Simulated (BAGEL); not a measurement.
# CH7AlOSi (SMILES [CH3][AlH][O][SiH3]) at 4 levels

Aim: a comparison of 4 runs (B3LYP/6-31G*, B3LYP/cc-pVDZ, PBE0/cc-pVDZ, RI-MP2/cc-pVDZ) of CH7AlOSi. 

The results are computed with BAGEL 1.2.2.

1 further run of the same task is left out (it didn't finish).

### Step 1. The system as given

CH7AlOSi: 11 atoms, total charge 0, spin state singlet. SMILES: `[CH3][AlH][O][SiH3]`. The shape is that of a PBE0-D4/def2-TZVP optimisation. This is one conformer, not always the lowest.

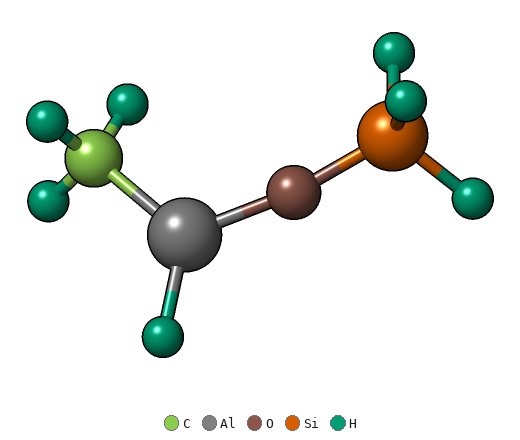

Viewed from a chosen angle; carbon green, aluminium grey, oxygen brown, silicon orange, hydrogen teal.

### Step 2. A single-point energy at B3LYP/6-31G(d) (density fitting with cc-pvqz-jkfit, spherical functions) (run 1)

File input.json:

```json
{ "bagel" : [

{
  "title" : "molecule",
  "basis" : "6-31gs.json",
  "df_basis" : "cc-pvqz-jkfit",
  "angstrom" : true,
  "geometry" : [
    { "atom" : "C", "xyz" : [      -1.516100,       1.536800,      -0.427400 ] },
    { "atom" : "Al", "xyz" : [      -1.148200,      -0.171900,       0.419400 ] },
    { "atom" : "O", "xyz" : [       0.407500,      -0.823300,       0.350400 ] },
    { "atom" : "Si", "xyz" : [       1.960700,      -1.220800,       0.113400 ] },
    { "atom" : "H", "xyz" : [      -0.796600,       1.774200,      -1.214900 ] },
    { "atom" : "H", "xyz" : [      -1.467000,       2.345400,       0.310900 ] },
    { "atom" : "H", "xyz" : [      -2.521600,       1.566500,      -0.857000 ] },
    { "atom" : "H", "xyz" : [      -2.226500,      -1.018100,       1.209700 ] },
    { "atom" : "H", "xyz" : [       2.731500,      -1.046600,       1.374000 ] },
    { "atom" : "H", "xyz" : [       2.573500,      -0.359900,      -0.936300 ] },
    { "atom" : "H", "xyz" : [       2.068100,      -2.639400,      -0.321500 ] }
  ]
},

{ "title" : "ks", "xc_func" : "b3lyp" },

{ "title" : "print", "file" : "orbitals.molden", "orbitals" : true }

]}
```

The basis set 6-31G* is read from a file made from the Basis Set Exchange's data (not shown).

Command:

```bash
$ BAGEL_NUM_THREADS=1 BAGEL input.json > input.out
```

What it wrote:

```text
* using 1 threads per process

  ===============================================================
  ===============================================================

  *** Geometry ***

  { "atom" : "C", "xyz" : [     -2.865014,      2.904131,     -0.807669 ] },
  { "atom" : "Al", "xyz" : [     -2.169784,     -0.324844,      0.792551 ] },
  { "atom" : "O", "xyz" : [      0.770063,     -1.555812,      0.662160 ] },
  { "atom" : "Si", "xyz" : [      3.705186,     -2.306978,      0.214295 ] },
  { "atom" : "H", "xyz" : [     -1.505356,      3.352752,     -2.295828 ] },
  { "atom" : "H", "xyz" : [     -2.772228,      4.432164,      0.587516 ] },
  { "atom" : "H", "xyz" : [     -4.765133,      2.960256,     -1.619495 ] },
  { "atom" : "H", "xyz" : [     -4.207475,     -1.923930,      2.286002 ] },
  { "atom" : "H", "xyz" : [      5.161787,     -1.977787,      2.596484 ] },
  { "atom" : "H", "xyz" : [      4.863210,     -0.680112,     -1.769351 ] },
  { "atom" : "H", "xyz" : [      3.908143,     -4.987743,     -0.607547 ] },

  Number of auxiliary basis functions:      865

  Since a DF basis is specified, we compute 2- and 3-index integrals:
    o Being stored without compression. Storage requirement is 0.042 GB

  Number of basis functions:       78
  Number of electrons      :       48

    * METHOD: MOLECULE                             1.30

  *** Kohn-Sham DFT ***

    * Removing 18994 points whose weight is below 1.00e-10
    * Grid points: 144972

  === Nuclear Repulsion ===
   201.2563603275

       - DIIS with orbital gradients will be used.

  === KS iteration (b3lyp / 6-31gs.json) ===
      0       -594.23838801          0.18040412           1.16
      1       -569.07945233          0.19382658           0.92
      2       -558.83551563          0.12746520           1.02
      3       -600.89043563          0.12898553           0.90
      4       -643.52374904          0.08975062           0.95
      5       -649.30259647          0.02235212           0.90
      6       -649.22966892          0.02535798           0.90
      7       -649.51559106          0.00884522           0.90
      8       -649.54984793          0.00277116           0.84
      9       -649.55357667          0.00058804           1.07
     10       -649.55374933          0.00005322           1.18
     11       -649.55375106          0.00001005           1.22
     12       -649.55375112          0.00000278           1.19
     13       -649.55375113          0.00000067           0.96
     14       -649.55375113          0.00000065           0.93
     15       -649.55375113          0.00000007           0.95
     16       -649.55375113          0.00000004           0.88
     17       -649.55375113          0.00000000           0.89
    * SCF iteration converged.

    * Permanent dipole moment:
           (    0.183706,    -0.350555,     0.140851) a.u.

    * METHOD: KS                                  19.13

    * METHOD: PRINT                                0.04

  ===============================================================
```

Wall time 21 s (1 thread of AMD EPYC 7R43 (Zen 3), shared host); peak memory 0.56 GiB.

### Step 3. The energy at B3LYP/cc-pVDZ (density fitting with cc-pvqz-jkfit) (run 2)

input.json: that of step 2 with these lines changed.

```diff
@@ -4,3 +4,3 @@
   "title" : "molecule",
-  "basis" : "6-31gs.json",
+  "basis" : "cc-pvdz.json",
   "df_basis" : "cc-pvqz-jkfit",
```

The basis set cc-pVDZ is read from a file made from the Basis Set Exchange's data (not shown).

Command:

```bash
$ BAGEL_NUM_THREADS=1 BAGEL input.json > input.out
```

What it wrote:

```text
* using 1 threads per process

  ===============================================================
  ===============================================================

  *** Geometry ***

  { "atom" : "C", "xyz" : [     -2.865014,      2.904131,     -0.807669 ] },
  { "atom" : "Al", "xyz" : [     -2.169784,     -0.324844,      0.792551 ] },
  { "atom" : "O", "xyz" : [      0.770063,     -1.555812,      0.662160 ] },
  { "atom" : "Si", "xyz" : [      3.705186,     -2.306978,      0.214295 ] },
  { "atom" : "H", "xyz" : [     -1.505356,      3.352752,     -2.295828 ] },
  { "atom" : "H", "xyz" : [     -2.772228,      4.432164,      0.587516 ] },
  { "atom" : "H", "xyz" : [     -4.765133,      2.960256,     -1.619495 ] },
  { "atom" : "H", "xyz" : [     -4.207475,     -1.923930,      2.286002 ] },
  { "atom" : "H", "xyz" : [      5.161787,     -1.977787,      2.596484 ] },
  { "atom" : "H", "xyz" : [      4.863210,     -0.680112,     -1.769351 ] },
  { "atom" : "H", "xyz" : [      3.908143,     -4.987743,     -0.607547 ] },

  Number of auxiliary basis functions:      865

  Since a DF basis is specified, we compute 2- and 3-index integrals:
    o Being stored without compression. Storage requirement is 0.068 GB

  Number of basis functions:       99
  Number of electrons      :       48

    * METHOD: MOLECULE                             1.33

  *** Kohn-Sham DFT ***

    * Removing 18994 points whose weight is below 1.00e-10
    * Grid points: 144972

  === Nuclear Repulsion ===
   201.2563603275

       - DIIS with orbital gradients will be used.

  === KS iteration (b3lyp / cc-pvdz.json) ===
      0       -584.64771886          0.15742577           1.22
      1       -537.90301822          0.15443962           1.05
      2       -560.69206321          0.10640144           1.10
      3       -610.80998266          0.10841312           1.13
      4       -646.71614543          0.04336293           1.11
      5       -649.45971468          0.01114228           1.05
      6       -649.48867808          0.00964708           1.06
      7       -649.57041334          0.00368827           1.00
      8       -649.57786323          0.00197730           0.97
      9       -649.58082070          0.00118180           0.98
     10       -649.58191921          0.00007596           1.11
     11       -649.58192458          0.00001776           1.00
     12       -649.58192470          0.00001151           0.99
     13       -649.58192480          0.00000302           1.09
     14       -649.58192480          0.00000146           1.27
     15       -649.58192480          0.00000047           1.35
     16       -649.58192480          0.00000005           1.21
     17       -649.58192480          0.00000001           1.10
    * SCF iteration converged.

    * Permanent dipole moment:
           (    0.220128,    -0.362587,     0.139742) a.u.

    * METHOD: KS                                  21.78

    * METHOD: PRINT                                0.06

  ===============================================================
```

It took 24 s on 1 thread of AMD EPYC 7R43 (Zen 3), shared host; peak memory 0.67 GiB.

Run 3 isn't shown in full; the table further down has it.

### Step 4. A single-point energy at RI-MP2/cc-pVDZ (density fitting with cc-pvqz-jkfit) (run 4)

File input.json:

```json
{ "bagel": [

{
  "title": "molecule",
  "basis": "cc-pvdz.json",
  "df_basis": "cc-pvqz-jkfit",
  "angstrom": true,
  "geometry": [
    { "atom": "C", "xyz": [      -1.516100,       1.536800,      -0.427400 ] },
    { "atom": "Al", "xyz": [      -1.148200,      -0.171900,       0.419400 ] },
    { "atom": "O", "xyz": [       0.407500,      -0.823300,       0.350400 ] },
    { "atom": "Si", "xyz": [       1.960700,      -1.220800,       0.113400 ] },
    { "atom": "H", "xyz": [      -0.796600,       1.774200,      -1.214900 ] },
    { "atom": "H", "xyz": [      -1.467000,       2.345400,       0.310900 ] },
    { "atom": "H", "xyz": [      -2.521600,       1.566500,      -0.857000 ] },
    { "atom": "H", "xyz": [      -2.226500,      -1.018100,       1.209700 ] },
    { "atom": "H", "xyz": [       2.731500,      -1.046600,       1.374000 ] },
    { "atom": "H", "xyz": [       2.573500,      -0.359900,      -0.936300 ] },
    { "atom": "H", "xyz": [       2.068100,      -2.639400,      -0.321500 ] }
  ]
},

{ "title": "hf" },

{ "title": "mp2", "ncore": 12 }

]}
```

The basis set cc-pVDZ is read from a file made from the Basis Set Exchange's data (not shown).

Command:

```bash
$ BAGEL_NUM_THREADS=1 BAGEL input.json > input.out
```

What it wrote:

```text
* using 1 threads per process

  ===============================================================
  ===============================================================

  *** Geometry ***

  { "atom" : "C", "xyz" : [     -2.865014,      2.904131,     -0.807669 ] },
  { "atom" : "Al", "xyz" : [     -2.169784,     -0.324844,      0.792551 ] },
  { "atom" : "O", "xyz" : [      0.770063,     -1.555812,      0.662160 ] },
[... 7 lines of this table left out ...]
  { "atom" : "H", "xyz" : [      3.908143,     -4.987743,     -0.607547 ] },

  Number of auxiliary basis functions:      865

  Since a DF basis is specified, we compute 2- and 3-index integrals:
    o Being stored without compression. Storage requirement is 0.068 GB

  Number of basis functions:       99
  Number of electrons      :       48

    * METHOD: MOLECULE                             1.66

  *** RHF ***

  === Nuclear Repulsion ===
   201.2563603275

      * DIIS with orbital gradients will be used.

  === RHF iteration (cc-pvdz.json) ===
      0       -647.45304929          0.01620369           0.29
      1       -647.62668824          0.01175091           0.25
      2       -647.74650536          0.00153598           0.25
[... 9 lines of this table left out ...]
     12       -647.74929500          0.00000000           0.28
    * SCF iteration converged.

    * Permanent dipole moment:
           (    0.238417,    -0.351812,     0.136081) a.u.

    * METHOD: HF                                   3.92

  *** RHF ***

  === Nuclear Repulsion ===
   201.2563603275

      * DIIS with orbital gradients will be used.

  === RHF iteration (cc-pvdz.json) ===
      0       -647.74929500          0.00000000           0.22
    * SCF iteration converged.

    * Permanent dipole moment:
           (    0.238417,    -0.351812,     0.136081) a.u.

  === DF-MP2 calculation ===

    * freezing 12 orbitals
    * 3-index integral transformation done
    * assembly done

      MP2 correlation energy:   -0.4956825338      0.12

      MP2 total energy:       -648.2449775330

    * METHOD: MP2                                  0.60

  ===============================================================
```

Run time: 7.2 s. Hardware: 1 thread of AMD EPYC 7R43 (Zen 3), shared host; peak memory 0.22 GiB.

### Step 5. All runs side by side

| run | level | frozen core orbitals | energy (Eh) | dipole moment (D) | HOMO energy (eV) | LUMO energy (eV) | wall time |
| --- | --- | --- | --- | --- | --- | --- | --- |
| 1 | B3LYP/6-31G* (density fitting with cc-pvqz-jkfit, spherical functions) | – | -649.553751 | 1.07 | -7.51 | -0.75 | 21 s |
| 2 | B3LYP/cc-pVDZ (density fitting with cc-pvqz-jkfit) | – | -649.581925 | 1.14 | -7.57 | -0.85 | 24 s |
| 3 | PBE0/cc-pVDZ (density fitting with cc-pvqz-jkfit) | – | -649.160410 | 1.18 | -7.81 | -0.65 | 27 s |
| 4 | RI-MP2/cc-pVDZ (density fitting with cc-pvqz-jkfit) | 12 | -648.244978 | – | – | – | 7.2 s |

### Step 6. What came out

| quantity | value |
| --- | --- |
| run 4: total energy | -648.24498 Eh |
| run 4: correlation energy (12 core orbitals frozen) | -495.7 mEh |

In words: Over runs 1, 2, 3 the dipole moment (its size) runs from 1.07 D (B3LYP/6-31G*) to 1.18 D (PBE0/cc-pVDZ). The two ends differ in method and basis. Over runs 1, 2, 3 the HOMO–LUMO gap runs from 6.72 eV (B3LYP/cc-pVDZ) to 7.16 eV (PBE0/cc-pVDZ). Totals of different functionals can't be ranked against each other. All runs together took 79 s, the longest 27 s.
